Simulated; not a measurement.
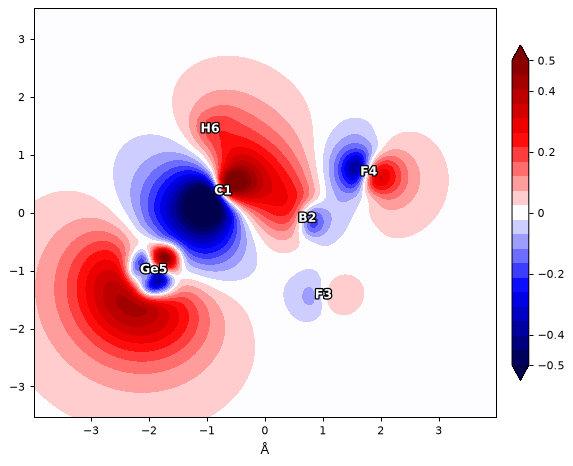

CHBF2Ge (SMILES FB(F)[CH]=[Ge]). The HOMO−1 on the molecular plane (values in Å⁻³ᐟ²; the overall sign is arbitrary).

Geometry: B3LYP-D3(BJ)/def2-SVP.

Level of theory: isolated molecule in a Gaussian basis; Kohn-Sham density functional theory, functional PBE0.

```xyz
6

C     0.6314   -2.0242    0.1758
B     0.1474   -0.7799    0.9137
F    -1.1479   -0.4086    0.8309
F     0.9131    0.0069    1.6623
Ge   -0.6764   -2.8604   -0.7502
H     1.6834   -2.3258    0.2431
```

Q: Where does this orbital lie, and at what energy?

A: By Hirshfeld shares it lies mainly on Ge5 (about 60 %) and C1 (about 30 %); it is symmetric in the molecular plane (an in-plane orbital: σ, lone-pair or in-plane π type). Its energy is −7.94 eV.

Timing: the run behind this (6 atoms in its input) took 15 s (wall time) on one thread of Arm Neoverse V1. The host was shared, so the time is rough. The program was a development build.
